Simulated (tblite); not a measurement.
**Geometry relaxation of CH₆FO₂Si₂**

CH₆FO₂Si₂, multiplicity 2, SMILES [O]C(F)([SiH3])O[SiH3], computed with GFN2-xTB geometry optimisation, gas phase (tblite 0.8.0).

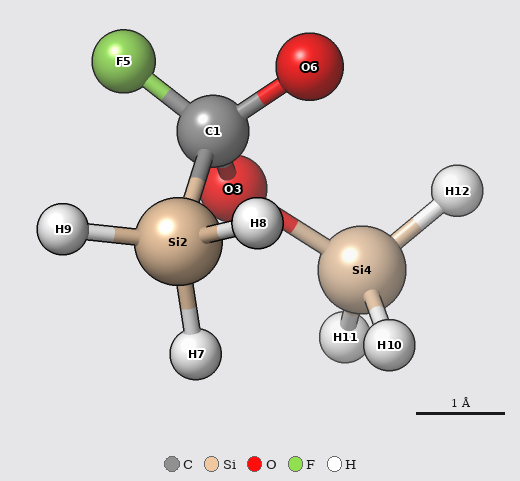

The structure as given in the input (ball-and-stick view, seen at a tilt; atoms are numbered from 1 in the order of the input). Bond lengths as drawn: C–F 1.30 Å, C–O 1.38 to 1.39 Å, C–Si 1.85 Å, H–Si 1.40 to 1.44 Å and O–Si 1.78 Å.

### Input
```
{"job": {"kind": "relax", "xc": "GFN2-xTB", "basis": "xTB"}, "charge": 0, "multiplicity": 2}
C      0.763518     0.219031    -0.895854
Si    -0.527063    -0.673215    -1.883214
O      0.612440    -0.106278     0.446251
Si    -0.688302     0.509917     1.487649
F      1.938113    -0.165578    -1.296666
O      0.645218     1.576882    -1.082650
H     -1.415040    -1.308607    -1.006998
H     -1.239216     0.305469    -2.660278
H      0.061716    -1.610615    -2.732923
H     -1.931727     0.395133     0.815634
H     -0.729352    -0.219602     2.701788
H     -0.441460     1.883891     1.783377
```

The first line tells a small driver script what to run in tblite; the rest is the geometry in Å.

Machine: 1 CPU thread, shared host.

Launched with:
```bash
OMP_NUM_THREADS=1 python <driver script> task.json out
```

### What the program printed
```
step      E/eV     max force
  0    -584.91628    7.565
  1    -585.89591    2.616
  2    -586.13737    1.294
  3    -586.21533    0.804
  4    -586.26085    0.744
  5    -586.31893    0.616
  6    -586.34724    0.621
  7    -586.37251    0.462
  8    -586.38628    0.299
  9    -586.39447    0.371
 10    -586.40352    0.364
 11    -586.41543    0.306
 12    -586.42362    0.247
 13    -586.42737    0.178
 14    -586.42938    0.162
 15    -586.43165    0.167
 16    -586.43578    0.264
 17    -586.44054    0.252
 18    -586.44415    0.154
 19    -586.44637    0.135
 20    -586.44852    0.130
 21    -586.45069    0.147
 22    -586.45270    0.131
 23    -586.45443    0.107
 24    -586.45627    0.159
 25    -586.45904    0.271
 26    -586.46323    0.325
 27    -586.46781    0.256
 28    -586.47100    0.142
 29    -586.47270    0.112
 30    -586.47381    0.112
 31    -586.47494    0.116
 32    -586.47619    0.115
 33    -586.47757    0.146
 34    -586.47906    0.170
 35    -586.48030    0.114
 36    -586.48097    0.057
 37    -586.48136    0.050
 38    -586.48173    0.086
 39    -586.48218    0.104
 40    -586.48270    0.084
 41    -586.48315    0.049
 42    -586.48349    0.047
 43    -586.48378    0.050
 44    -586.48403    0.045
 45    -586.48420    0.029
 46    -586.48431    0.032
 47    -586.48444    0.034
 48    -586.48463    0.044
 49    -586.48491    0.051
 50    -586.48522    0.046
 51    -586.48547    0.037
 52    -586.48565    0.031
 53    -586.48580    0.032
 54    -586.48599    0.043
 55    -586.48629    0.058
 56    -586.48679    0.088
 57    -586.48760    0.112
 58    -586.48863    0.102
 59    -586.48949    0.068
 60    -586.49007    0.051
 61    -586.49052    0.063
 62    -586.49114    0.096
 63    -586.49194    0.109
 64    -586.49300    0.118
 65    -586.49392    0.076
 66    -586.49422    0.040
 67    -586.49437    0.040
 68    -586.49452    0.044
 69    -586.49476    0.049
 70    -586.49501    0.040
 71    -586.49522    0.029
 72    -586.49537    0.025
 73    -586.49547    0.030
 74    -586.49554    0.025
 75    -586.49560    0.027
 76    -586.49566    0.020
 77    -586.49575    0.033
 78    -586.49589    0.044
 79    -586.49605    0.043
 80    -586.49621    0.047
 81    -586.49637    0.045
 82    -586.49660    0.063
 83    -586.49707    0.097
 84    -586.49807    0.144
 85    -586.49980    0.192
 86    -586.50270    0.207
 87    -586.50942    0.240
 88    -586.51487    0.243
 89    -586.51459    0.382
 90    -586.52231    0.249
 91    -586.52590    0.191
 92    -586.53237    0.126
 93    -586.53576    0.333
 94    -586.54174    0.197
 95    -586.54581    0.173
 96    -586.55299    0.185
 97    -586.55713    0.106
 98    -586.55953    0.102
 99    -586.56087    0.133
100    -586.56237    0.135
101    -586.56449    0.116
102    -586.56531    0.130
103    -586.56612    0.087
104    -586.56683    0.050
105    -586.56726    0.055
106    -586.56761    0.059
107    -586.56819    0.063
108    -586.56879    0.059
109    -586.56947    0.067
110    -586.56996    0.052
111    -586.57020    0.052
112    -586.57048    0.042
113    -586.57080    0.044
114    -586.57152    0.056
115    -586.57201    0.066
116    -586.57273    0.056
117    -586.57322    0.047
118    -586.57361    0.050
119    -586.57385    0.037
120    -586.57401    0.037
121    -586.57414    0.027
122    -586.57426    0.034
123    -586.57440    0.040
124    -586.57457    0.043
125    -586.57478    0.044
126    -586.57495    0.032
127    -586.57505    0.028
128    -586.57513    0.026
129    -586.57522    0.031
130    -586.57532    0.030
131    -586.57540    0.023
132    -586.57546    0.016
133    -586.57550    0.013
134    -586.57555    0.020
135    -586.57560    0.018
136    -586.57564    0.016
137    -586.57567    0.014
138    -586.57570    0.010
139    -586.57572    0.009
140    -586.57573    0.010
141    -586.57574    0.009
142    -586.57575    0.010
143    -586.57577    0.010
144    -586.57578    0.007
```

### Trajectory as extended XYZ (Å, eV, eV/Å), 18 of the 25 frames kept, from step=0 to step=144
```
12
Properties=species:S:1:pos:R:3:forces:R:3 step=0 energy=-584.91628
C     0.7635    0.2190   -0.8959    0.2920   6.7000   3.4990
Si   -0.5271   -0.6732   -1.8832   -1.7360   0.5230  -1.4760
O     0.6124   -0.1063    0.4463   -1.6860  -0.2870   0.6140
Si   -0.6883    0.5099    1.4876    2.0700  -0.0280  -1.5110
F     1.9381   -0.1656   -1.2967    2.0060  -1.4210  -0.6910
O     0.6452    1.5769   -1.0826   -0.7170  -3.8070  -0.3070
H    -1.4150   -1.3086   -1.0070   -0.8590  -0.7020   1.0890
H    -1.2392    0.3055   -2.6603   -0.1920   0.4260  -0.2430
H     0.0617   -1.6106   -2.7329    1.0170  -1.0590  -0.8780
H    -1.9317    0.3951    0.8156   -0.8240  -0.1960  -0.6470
H    -0.7294   -0.2196    2.7018    0.3540  -0.8000   0.5430
H    -0.4415    1.8839    1.7834    0.2750   0.6500   0.0080
12
Properties=species:S:1:pos:R:3:forces:R:3 step=6 energy=-586.34724
C     0.8149    0.4027   -0.7293   -0.4520  -0.4260   0.0030
Si   -0.6426   -0.7192   -1.9853   -0.1090  -0.0050  -0.0990
O     0.5368   -0.1172    0.4767   -0.2300   0.2960   0.1560
Si   -0.6431    0.5363    1.4570    0.1860   0.0240  -0.1560
F     1.9502   -0.2380   -1.2127    0.0300   0.0990   0.1950
O     0.5769    1.5376   -1.0999    0.1110   0.0710   0.1370
H    -1.4582   -1.3533   -0.9415    0.0840   0.0200  -0.2370
H    -1.2748    0.3888   -2.7057    0.0930  -0.2190   0.0980
H     0.1560   -1.6626   -2.7708   -0.0400   0.1590   0.1200
H    -1.9281    0.3843    0.7747   -0.0550   0.0450  -0.0970
H    -0.6434   -0.2836    2.6530    0.2690  -0.2070  -0.0650
H    -0.3958    1.9306    1.7598    0.1130   0.1420  -0.0560
12
Properties=species:S:1:pos:R:3:forces:R:3 step=18 energy=-586.44415
C     0.7366    0.3473   -0.7177   -0.1030   0.0120   0.0640
Si   -0.6285   -0.7113   -1.9893   -0.0230  -0.0580  -0.0690
O     0.4585   -0.1429    0.4891   -0.0540  -0.0720   0.0360
Si   -0.6459    0.5815    1.4646   -0.0390   0.0420   0.0920
F     1.9258   -0.2522   -1.1147    0.0660   0.0670  -0.1220
O     0.5145    1.5021   -1.0663    0.0620  -0.0300  -0.0630
H    -1.4884   -1.4101   -1.0374    0.0150  -0.0030  -0.0370
H    -1.2809    0.3561   -2.7288    0.0050  -0.0020  -0.0080
H     0.2417   -1.5975   -2.7486    0.0440   0.0180   0.0020
H    -1.9552    0.4929    0.8116   -0.0390  -0.0140  -0.0040
H    -0.4811   -0.3343    2.5768   -0.0280  -0.0270   0.1000
H    -0.3483    1.9750    1.7368    0.0930   0.0660   0.0080
12
Properties=species:S:1:pos:R:3:forces:R:3 step=24 energy=-586.45627
C     0.7168    0.3296   -0.7151   -0.1480   0.0570   0.0100
Si   -0.6299   -0.7299   -2.0169    0.0430   0.0080   0.0020
O     0.4196   -0.1710    0.4853   -0.0020   0.0500  -0.0150
Si   -0.6472    0.5930    1.4888    0.0770   0.0020  -0.0420
F     1.9181   -0.2357   -1.1246    0.0260  -0.0890   0.0650
O     0.4918    1.4825   -1.0666   -0.0540   0.0860   0.0200
H    -1.5005   -1.4381   -1.0805    0.0300  -0.0120  -0.0600
H    -1.2808    0.3486   -2.7446    0.0150  -0.0490  -0.0160
H     0.3056   -1.5721   -2.7494   -0.0350  -0.0010  -0.0140
H    -1.9737    0.5394    0.8583    0.0360  -0.0320   0.0340
H    -0.4682   -0.3264    2.6026   -0.0550   0.0440   0.0190
H    -0.3026    1.9864    1.7389    0.0670  -0.0630  -0.0020
12
Properties=species:S:1:pos:R:3:forces:R:3 step=36 energy=-586.48097
C     0.6090    0.3164   -0.7008   -0.0500   0.0280   0.0010
Si   -0.5946   -0.7635   -2.0996    0.0070  -0.0180  -0.0080
O     0.2886   -0.2232    0.4751   -0.0020  -0.0520  -0.0180
Si   -0.6225    0.6376    1.5497    0.0280  -0.0060   0.0320
F     1.8518   -0.2032   -1.0641    0.0290   0.0010   0.0060
O     0.3642    1.4744   -1.0238   -0.0160   0.0200  -0.0100
H    -1.4869   -1.5717   -1.2732    0.0200   0.0200   0.0170
H    -1.2664    0.2776   -2.8623    0.0200  -0.0080   0.0170
H     0.4342   -1.5212   -2.7969   -0.0150  -0.0190  -0.0300
H    -1.9947    0.6749    1.0405    0.0040   0.0380  -0.0230
H    -0.4640   -0.2587    2.6838   -0.0060  -0.0290   0.0140
H    -0.0699    1.9670    1.7475   -0.0170   0.0260   0.0010
12
Properties=species:S:1:pos:R:3:forces:R:3 step=42 energy=-586.48349
C     0.6025    0.3200   -0.6990   -0.0230  -0.0070   0.0110
Si   -0.5894   -0.7693   -2.1053    0.0150  -0.0180   0.0020
O     0.2802   -0.2336    0.4712   -0.0250   0.0300   0.0160
Si   -0.6161    0.6349    1.5564   -0.0100   0.0200  -0.0120
F     1.8531   -0.1871   -1.0557    0.0160   0.0030  -0.0250
O     0.3506    1.4783   -1.0141   -0.0160  -0.0130   0.0000
H    -1.4716   -1.5736   -1.2654    0.0040   0.0190   0.0100
H    -1.2564    0.2724   -2.8699    0.0020   0.0020   0.0150
H     0.4188   -1.5382   -2.8215    0.0100  -0.0010   0.0030
H    -1.9865    0.7004    1.0388    0.0260   0.0060   0.0070
H    -0.4681   -0.2679    2.6895   -0.0040   0.0050  -0.0340
H    -0.0682    1.9700    1.7511    0.0050  -0.0460   0.0080
12
Properties=species:S:1:pos:R:3:forces:R:3 step=48 energy=-586.48463
C     0.5791    0.3160   -0.6965    0.0220  -0.0160  -0.0270
Si   -0.5779   -0.7814   -2.1187    0.0020   0.0160   0.0150
O     0.2525   -0.2429    0.4690    0.0240   0.0090  -0.0090
Si   -0.6126    0.6435    1.5652   -0.0090  -0.0120  -0.0290
F     1.8422   -0.1748   -1.0479   -0.0360   0.0210   0.0140
O     0.3172    1.4729   -1.0088   -0.0040  -0.0010  -0.0020
H    -1.4640   -1.5854   -1.2854   -0.0080  -0.0160   0.0190
H    -1.2483    0.2601   -2.8792   -0.0070   0.0100  -0.0110
H     0.4416   -1.5355   -2.8330    0.0150  -0.0120   0.0060
H    -1.9842    0.7396    1.0639   -0.0150   0.0090  -0.0040
H    -0.4655   -0.2668    2.6895   -0.0110  -0.0220   0.0120
H    -0.0313    1.9611    1.7580    0.0260   0.0130   0.0160
12
Properties=species:S:1:pos:R:3:forces:R:3 step=60 energy=-586.49007
C     0.5426    0.3363   -0.7158   -0.0130   0.0160   0.0090
Si   -0.5718   -0.8077   -2.1088    0.0220  -0.0070  -0.0070
O     0.2426   -0.2457    0.4468    0.0390   0.0210   0.0250
Si   -0.5909    0.6486    1.5631   -0.0380  -0.0180  -0.0200
F     1.8350   -0.0644   -1.0592   -0.0200  -0.0040  -0.0250
O     0.2057    1.4776   -1.0216    0.0180   0.0300   0.0340
H    -1.4381   -1.6073   -1.2505   -0.0330   0.0070  -0.0120
H    -1.2349    0.2075   -2.9105   -0.0290  -0.0180  -0.0100
H     0.4680   -1.5668   -2.7874    0.0280  -0.0320  -0.0120
H    -1.9417    0.8777    1.0509    0.0040   0.0330  -0.0180
H    -0.5704   -0.3457    2.6243    0.0240  -0.0090   0.0320
H     0.1027    1.8963    1.8449   -0.0030  -0.0210   0.0060
12
Properties=species:S:1:pos:R:3:forces:R:3 step=66 energy=-586.49422
C     0.5266    0.3634   -0.7180    0.0210  -0.0170  -0.0110
Si   -0.5640   -0.8270   -2.1048   -0.0040   0.0000  -0.0030
O     0.2559   -0.2373    0.4423   -0.0150  -0.0070  -0.0160
Si   -0.5865    0.6407    1.5658    0.0180   0.0070   0.0020
F     1.8227   -0.0079   -1.0873   -0.0240  -0.0010  -0.0090
O     0.1627    1.4985   -1.0086   -0.0080   0.0130   0.0230
H    -1.4488   -1.6125   -1.2510    0.0020   0.0060   0.0030
H    -1.2463    0.1559   -2.9321    0.0150  -0.0050  -0.0100
H     0.4947   -1.5901   -2.7518    0.0000  -0.0090   0.0070
H    -1.9068    0.9641    1.0299   -0.0110  -0.0170  -0.0040
H    -0.6219   -0.3863    2.5981    0.0070   0.0170  -0.0200
H     0.1605    1.8449    1.8937    0.0000   0.0140   0.0380
12
Properties=species:S:1:pos:R:3:forces:R:3 step=78 energy=-586.49589
C     0.5305    0.3776   -0.7241   -0.0240   0.0070   0.0080
Si   -0.5691   -0.8296   -2.0957    0.0100   0.0040   0.0000
O     0.2734   -0.2288    0.4363    0.0110  -0.0110   0.0010
Si   -0.5814    0.6391    1.5590   -0.0340   0.0060  -0.0080
F     1.8168    0.0049   -1.1177    0.0210   0.0080  -0.0020
O     0.1623    1.5148   -0.9987   -0.0030  -0.0030  -0.0140
H    -1.4597   -1.5903   -1.2269   -0.0150   0.0060   0.0040
H    -1.2360    0.1431   -2.9465    0.0090   0.0040  -0.0110
H     0.4863   -1.6159   -2.7200   -0.0040  -0.0080   0.0060
H    -1.8959    0.9589    1.0005    0.0330  -0.0040   0.0280
H    -0.6337   -0.4041    2.5735    0.0060   0.0020  -0.0010
H     0.1555    1.8368    1.9364   -0.0110  -0.0110  -0.0090
12
Properties=species:S:1:pos:R:3:forces:R:3 step=84 energy=-586.49807
C     0.5113    0.3949   -0.7324    0.0490  -0.0050  -0.0260
Si   -0.5689   -0.8343   -2.0910   -0.0230  -0.0200  -0.0330
O     0.2852   -0.2183    0.4302   -0.0330   0.0380  -0.0150
Si   -0.5745    0.6271    1.5672    0.1410   0.0260   0.0160
F     1.8056    0.0506   -1.1382   -0.0180   0.0410  -0.0100
O     0.1140    1.5226   -1.0070    0.0080  -0.0350   0.0190
H    -1.5031   -1.5410   -1.2153    0.0270   0.0580  -0.0550
H    -1.1760    0.1192   -3.0115    0.0230  -0.0400   0.0480
H     0.4862   -1.6684   -2.6563   -0.0310  -0.0010   0.0360
H    -1.8726    0.9833    1.0129   -0.1100  -0.0140  -0.0120
H    -0.6169   -0.4503    2.5437   -0.0270   0.0070   0.0420
H     0.1586    1.8210    1.9738   -0.0070  -0.0560  -0.0110
12
Properties=species:S:1:pos:R:3:forces:R:3 step=96 energy=-586.55299
C     0.3523    0.5136   -0.8374   -0.0220   0.0900   0.0280
Si   -0.5335   -0.8715   -2.1372    0.0190   0.0090   0.0230
O     0.2672   -0.1266    0.3348   -0.0120   0.0070  -0.0260
Si   -0.4756    0.5415    1.6566    0.1170  -0.0300   0.0090
F     1.6807    0.4258   -1.2705    0.0160  -0.0430   0.0260
O    -0.2599    1.5380   -1.1245   -0.0390  -0.0170   0.0370
H    -1.8133   -1.0279   -1.4476    0.0690  -0.0340  -0.0980
H    -0.5837   -0.1730   -3.4216    0.0320  -0.0760   0.1660
H     0.3927   -2.0054   -2.0523   -0.1310   0.0900  -0.0070
H    -1.8269    0.9654    1.3258   -0.1010   0.0010  -0.0640
H    -0.4527   -0.6494    2.5008    0.0360   0.0560  -0.0640
H     0.3016    1.6760    2.1493    0.0140  -0.0530  -0.0310
12
Properties=species:S:1:pos:R:3:forces:R:3 step=102 energy=-586.56531
C     0.3768    0.5461   -0.8445   -0.0210   0.0010  -0.0040
Si   -0.5464   -0.8502   -2.0993   -0.0890   0.0840  -0.0420
O     0.3086   -0.1031    0.3220   -0.0130  -0.0070   0.0380
Si   -0.4763    0.5161    1.6396   -0.0140  -0.0200  -0.0290
F     1.6959    0.4374   -1.3001   -0.0020  -0.0030  -0.0090
O    -0.2330    1.5734   -1.1197   -0.0080   0.0120   0.0360
H    -1.8858   -0.8785   -1.5283   -0.0060  -0.0140   0.0200
H    -0.4605   -0.2310   -3.4117    0.0410   0.0220  -0.0040
H     0.2467   -2.0497   -1.8956    0.0620  -0.0930   0.0240
H    -1.8670    0.8157    1.2973    0.0630  -0.0100  -0.0010
H    -0.3324   -0.6643    2.4801   -0.0140  -0.0040   0.0040
H     0.2223    1.6944    2.1362    0.0000   0.0320  -0.0330
12
Properties=species:S:1:pos:R:3:forces:R:3 step=108 energy=-586.56879
C     0.3801    0.5308   -0.8313   -0.0060  -0.0060   0.0200
Si   -0.5586   -0.8297   -2.1163    0.0010  -0.0330   0.0300
O     0.2943   -0.1230    0.3315    0.0150   0.0210  -0.0020
Si   -0.4796    0.5120    1.6476    0.0020   0.0090  -0.0580
F     1.6992    0.3828   -1.2864   -0.0430   0.0210  -0.0060
O    -0.1957    1.5803   -1.0971    0.0150  -0.0410   0.0350
H    -1.9106   -0.8393   -1.5728    0.0070   0.0080  -0.0080
H    -0.3968   -0.1976   -3.4139    0.0080   0.0280  -0.0220
H     0.1986   -2.0593   -1.9049   -0.0070   0.0170   0.0070
H    -1.8934    0.7039    1.3262    0.0230  -0.0050   0.0010
H    -0.2268   -0.6184    2.5272   -0.0220  -0.0140   0.0370
H     0.1383    1.7641    2.0662    0.0060  -0.0050  -0.0330
12
Properties=species:S:1:pos:R:3:forces:R:3 step=120 energy=-586.57401
C     0.3783    0.5094   -0.8055    0.0300   0.0210  -0.0020
Si   -0.5624   -0.8180   -2.1104   -0.0150  -0.0120  -0.0010
O     0.3319   -0.1628    0.3468   -0.0170  -0.0030  -0.0010
Si   -0.4729    0.5077    1.6285   -0.0140   0.0010  -0.0030
F     1.6790    0.3801   -1.3132    0.0130   0.0050   0.0110
O    -0.2060    1.5670   -1.0198   -0.0180  -0.0260   0.0070
H    -1.9248   -0.8261   -1.5957   -0.0110   0.0130  -0.0050
H    -0.3606   -0.1610   -3.3919   -0.0070   0.0000   0.0040
H     0.1776   -2.0560   -1.8953    0.0080  -0.0030  -0.0080
H    -1.8866    0.6668    1.2925    0.0130  -0.0090  -0.0190
H    -0.2336   -0.5862    2.5589    0.0080   0.0120   0.0090
H     0.1289    1.7855    1.9812    0.0100   0.0000   0.0100
12
Properties=species:S:1:pos:R:3:forces:R:3 step=126 energy=-586.57495
C     0.3902    0.4957   -0.7966   -0.0180  -0.0170   0.0100
Si   -0.5676   -0.8142   -2.1064    0.0050   0.0220  -0.0020
O     0.3413   -0.1774    0.3546    0.0150   0.0000   0.0090
Si   -0.4787    0.5083    1.6201    0.0310  -0.0090  -0.0030
F     1.6880    0.3733   -1.3042    0.0100   0.0060   0.0110
O    -0.2033    1.5501   -1.0074   -0.0020   0.0040  -0.0050
H    -1.9280   -0.8125   -1.5858    0.0020   0.0000  -0.0050
H    -0.3606   -0.1307   -3.3724   -0.0150  -0.0070  -0.0210
H     0.1690   -2.0587   -1.9202   -0.0030  -0.0120   0.0000
H    -1.8890    0.6365    1.2641   -0.0140   0.0040  -0.0070
H    -0.2248   -0.5597    2.5760   -0.0040   0.0000   0.0070
H     0.1124    1.7958    1.9542   -0.0070   0.0080   0.0050
12
Properties=species:S:1:pos:R:3:forces:R:3 step=138 energy=-586.57570
C     0.4094    0.4779   -0.7866    0.0070   0.0060  -0.0010
Si   -0.5686   -0.7997   -2.1074   -0.0040  -0.0060   0.0020
O     0.3627   -0.1843    0.3696    0.0040  -0.0040  -0.0020
Si   -0.4822    0.5067    1.6155   -0.0040  -0.0030   0.0040
F     1.7088    0.3625   -1.2885   -0.0080  -0.0040   0.0010
O    -0.1902    1.5299   -1.0054   -0.0050  -0.0010   0.0000
H    -1.9235   -0.7935   -1.5722    0.0050   0.0080  -0.0020
H    -0.3765   -0.1048   -3.3700    0.0010  -0.0080   0.0030
H     0.1443   -2.0636   -1.9490    0.0020   0.0060  -0.0060
H    -1.8925    0.5961    1.2427    0.0040   0.0000   0.0000
H    -0.2146   -0.5357    2.5958   -0.0020   0.0010  -0.0010
H     0.0718    1.8149    1.9317   -0.0010   0.0040   0.0030
12
Properties=species:S:1:pos:R:3:forces:R:3 step=144 energy=-586.57578
C     0.4111    0.4789   -0.7868   -0.0050  -0.0020   0.0010
Si   -0.5692   -0.7996   -2.1060   -0.0030   0.0060   0.0020
O     0.3683   -0.1823    0.3701    0.0010   0.0020   0.0020
Si   -0.4817    0.5048    1.6151    0.0060  -0.0010   0.0030
F     1.7085    0.3651   -1.2919    0.0030   0.0000  -0.0010
O    -0.1925    1.5287   -1.0056    0.0010   0.0010  -0.0020
H    -1.9243   -0.7774   -1.5731   -0.0030  -0.0020   0.0000
H    -0.3696   -0.1114   -3.3709    0.0030  -0.0030   0.0000
H     0.1360   -2.0670   -1.9437    0.0010   0.0010  -0.0020
H    -1.8915    0.5884    1.2400    0.0000   0.0010  -0.0010
H    -0.2120   -0.5376    2.5948   -0.0010   0.0020   0.0000
H     0.0658    1.8156    1.9342   -0.0020  -0.0040  -0.0010
```

### Key numbers

```json
{"quantity": "outcome", "value": "converged"}
{"quantity": "total energy", "value": "−586.5758 eV"}
{"quantity": "wall time", "value": "3.2 s"}
{"quantity": "peak memory", "value": "0.18 GiB"}
```

Hardware: one thread of Arm Neoverse V2. The machine was shared with other jobs.
